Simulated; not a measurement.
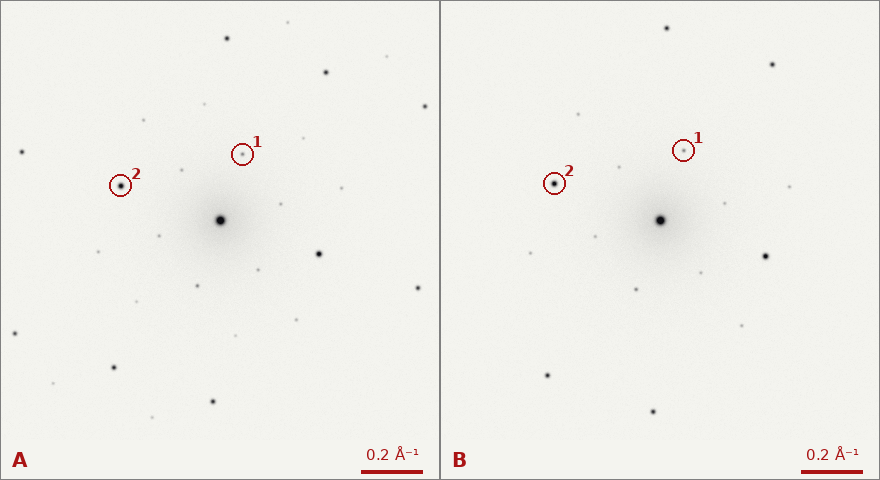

Kinematic electron diffraction patterns (120 kV, B = 0.5 Å², same scale) along [001] of the run's own cell, for the start and the end of one relaxation of Sr3Ga2 with the program, DFT, PAW plane waves, pbe. k mesh 6×6×6. The start is a generated model structure, and the relaxation ends in the nearest stationary point of its symmetry, not necessarily the ground state. Spot 1 is 0 -1 0 and spot 2 is 2 1 0 in both.

Start structure:

```
CELL_PARAMETERS angstrom
2.68904 4.65755 0.00000
-2.68904 4.65755 0.00000
-2.68904 1.55251 5.70443
ATOMIC_POSITIONS crystal
Sr 0.40500 0.19000 0.21500
Sr 0.59500 0.81000 0.78500
Sr 0.00000 0.00000 0.00000
Ga 0.80130 0.39740 0.40390
Ga 0.19870 0.60260 0.59610
```

Which pattern belongs to the start structure, and which to the relaxed one?

Answer. B is the start: its cell gives d(1) = 4.091 Å, d(2) = 2.689 Å and an angle of 90.0°. A is the relaxed structure, with d(1) = 4.316 Å (+5.5 %), d(2) = 2.869 Å (+6.7 %) and 90.0°.

What did the relaxation do to the structure and the energy?

Answer. The volume changed by +15.8 % to 33.10 Å³ an atom; with the mean shift removed, the atoms moved by up to 0.09 Å relative to the cell; the space group stayed R-3m (No. 166); the free energy fell by 53 meV an atom. Relaxed cell: a = 5.738 Å, b = 5.738 Å, c = 6.684 Å, α = 64.58°, β = 90.00°, γ = 60.00°.

Time and hardware: the run behind this (5 atoms in its input) took 44 s (wall time) on 2 threads of Arm Neoverse V2, with a peak memory of 0.5 GiB. The command was `dft run input.yaml --threads 2 --pin off --max-ram 3584MiB --backend cpu --events-out ev --progress --plain --runs-dir out`. The host was shared, and the program was a development build.
